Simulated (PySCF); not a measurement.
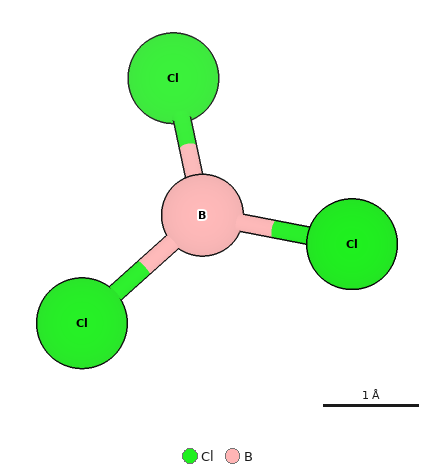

Figure 1. The structure as given in the input (ball-and-stick view, seen at a tilt).

## Excited-state calculation, with input and output: BCl$_{3}$ (charge +2)

- system: BCl$_{3}$ (boron trichloride), charge +2
- method: TDA KT3/def2-SVPD, vertical, gas phase, core orbitals frozen in the response (PySCF 2.14.0)

Some settings of this run were made unusual or wrong on purpose. The geometry comes from this level: GFN2-xTB.

Input
```
{"job": {"kind": "uv", "xc": "KT3", "basis": "def2-SVPD", "nstates": 12, "ntriplets": 0, "tda": true, "scf": {"max_cycle": 81}}, "charge": 2, "multiplicity": 1}
Cl    -0.860156    -1.490724    -0.005648
B      0.002637     0.000938    -0.005675
Cl    -0.858110     1.494534    -0.001225
Cl     1.725863     0.000025    -0.010306
```

The first line tells a small driver script what to run in PySCF; the rest is the geometry in Å.

Run on 1 CPU thread, shared host.

Launched with:
```bash
OMP_NUM_THREADS=1 python <driver script> task.json out
```

The program's output
```
final grid: 46448 points
cycle   1  E = -1413.7317492341  dE =  1.537e+00  |g| = 3.180e-01  |ddm| = 3.129e+00
cycle   2  E = -1413.7311743405  dE =  5.749e-04  |g| = 3.640e-01  |ddm| = 1.057e+00
cycle   3  E = -1413.7661079134  dE = -3.493e-02  |g| = 1.387e-01  |ddm| = 5.827e-01
cycle   4  E = -1413.7577831894  dE =  8.325e-03  |g| = 1.770e-01  |ddm| = 3.742e-01
cycle   5  E = -1413.7683371706  dE = -1.055e-02  |g| = 8.591e-02  |ddm| = 4.071e-01
cycle   6  E = -1413.7695388907  dE = -1.202e-03  |g| = 6.742e-02  |ddm| = 1.774e-01
cycle   7  E = -1413.7715211529  dE = -1.982e-03  |g| = 6.990e-03  |ddm| = 9.562e-02
cycle   8  E = -1413.7715403084  dE = -1.916e-05  |g| = 2.104e-03  |ddm| = 8.232e-03
cycle   9  E = -1413.7715420656  dE = -1.757e-06  |g| = 4.911e-04  |ddm| = 2.456e-03
cycle  10  E = -1413.7715421614  dE = -9.572e-08  |g| = 1.484e-04  |ddm| = 5.935e-04
cycle  11  E = -1413.7715421705  dE = -9.118e-09  |g| = 1.624e-05  |ddm| = 3.373e-04
cycle  12  E = -1413.7715421708  dE = -2.797e-10  |g| = 8.902e-06  |ddm| = 2.842e-04
converged SCF energy = -1413.7715421708

Static polarisability (au): isotropic 55.004, principal 28.877 68.059 68.074

Singlet excitations
state   eV       nm        f      main configurations
  1   0.4550   2724.9   0.00000   H->L 1.00
  2   0.4555   2721.9   0.00000   H-1->L 1.00
  3   1.9687    629.8   0.00000   H-4->L 1.00
  4   2.7487    451.1   0.03148   H-2->L 0.54, H-5->L 0.36
  5   2.7516    450.6   0.03150   H-3->L 0.54, H-6->L 0.36
  6   4.8104    257.7   0.16534   H-5->L 0.52, H-2->L 0.22, H-1->L+1 0.17
  7   4.8108    257.7   0.16544   H-6->L 0.52, H-3->L 0.22, H->L+1 0.17
  8   5.5431    223.7   0.00000   H-7->L 0.99
  9   7.2095    172.0   0.00000   H-2->L+1 1.00
 10   7.2102    172.0   0.00000   H-3->L+1 1.00
 11   8.0142    154.7   0.43933   H->L+1 0.68
 12   8.0164    154.7   0.43996   H-1->L+1 0.68
```

What the run reported

| quantity | value |
| --- | --- |
| outcome | converged |
| total energy | −1413.771542 hartree |
| HOMO | −21.63 eV |
| LUMO | −21.44 eV |
| mean polarisability | 55.00 a.u. |
| lowest excitation | 0.46 eV |
| wall time | 4.6 s |
| peak memory | 0.32 GiB |

Some settings of this run were drawn to be unusual or wrong. It converged; results that depend on the unusual settings are not reference values.

Hardware: one thread of Arm Neoverse V2. The machine was shared with other jobs.
